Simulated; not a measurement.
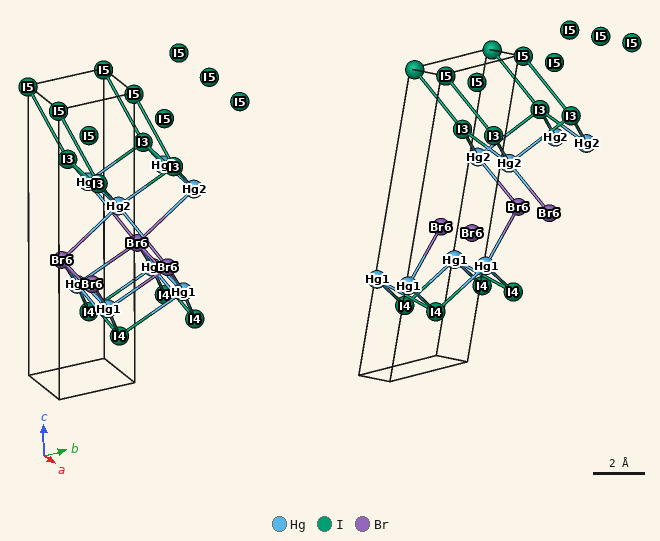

Two geometries of crystalline Hg2I3Br (built on the Ca2H3Br-164 type type), drawn at one scale. One is the start of a relaxation, the other its converged end. A ball-and-stick model of the cell of the calculation, repeated 2 × 2 × 1 with one cell outlined, seen slightly off an axis.

The calculation used DFT, PBEsol, plane waves, PAW. Set-up: plane-wave cutoff 420 eV; k-point mesh 6 × 6 × 2; occupations fermi dirac; smearing width 0.05 eV; no spin polarisation; cell and atoms relaxed; force threshold 0.01 eV/Å; at most 120 steps.

**Which of the two is the end point?**

The right one is the relaxed one. Case: shaken. The largest move relative to the cell is that of Hg1, 2.25 Å roughly along [−1 −1 0]. By element the largest moves are Hg 2.25 Å, I 1.22 Å, Br 1.09 Å. The drawn cell changes as follows: a 4.385 → 4.527 Å (+3.2 %), b 4.417 → 4.526 Å (+2.5 %), c 11.763 → 13.025 Å (+10.7 %), α 90.7° → 88.2°, β 90.4° → 72.0°, γ 121.5° → 120.8°; the volume changes by +9.2 %. Near-neighbour distances that change, for instance: Hg1–Br6 2.958 → 6.372 Å, Hg1–Br6 (another image) 2.789 → 5.390 Å, Hg2–Br6 3.093 → 3.694 Å, Hg2–Br6 (another image) 3.249 → 2.670 Å. Bonds break, among them: Hg1–Br6 (2.79 → 5.39 Å), Hg1–Br6 (2.96 → 6.37 Å). Among the angles between lasting bonds that change: I4–Hg1–Br6 175.2° → 90.6°, I4–Hg1–Br6 86.9° → 159.6°, I4–Hg1–Br6 81.4° → 95.5°. The space group (tolerance 0.01 Å) goes from P1 (No. 1) to C2 (No. 5). The energy falls by 90.6 meV per atom in 43 accepted moves (49 points after the start). Largest force component: 0.82 eV/Å at the start, 0.0017 eV/Å at the end. Pressure: 0.76 GPa at the start and 0.00 GPa at the end. The line search rejected the trial steps at points 7, 9, 16 of the run. The SCF was repeated 3 times at an unchanged geometry on a basis and grid sized afresh for the cell, which shifted the energy by 1.0 meV per atom at most.

Limits of the set-up: layers or molecules are held without a dispersion correction, so their spacing is unreliable.

A run of the PBEsol relaxation behind this (6 atoms in its input) took 16 min on 2 threads of Arm Neoverse V1, with a peak memory of 0.78 GiB. Launch command: `dft run input.yaml --threads 2 --pin off --max-ram 2211MiB --backend cpu --events-out ev --progress --plain --runs-dir out`. The host was shared, and the program was a development build.
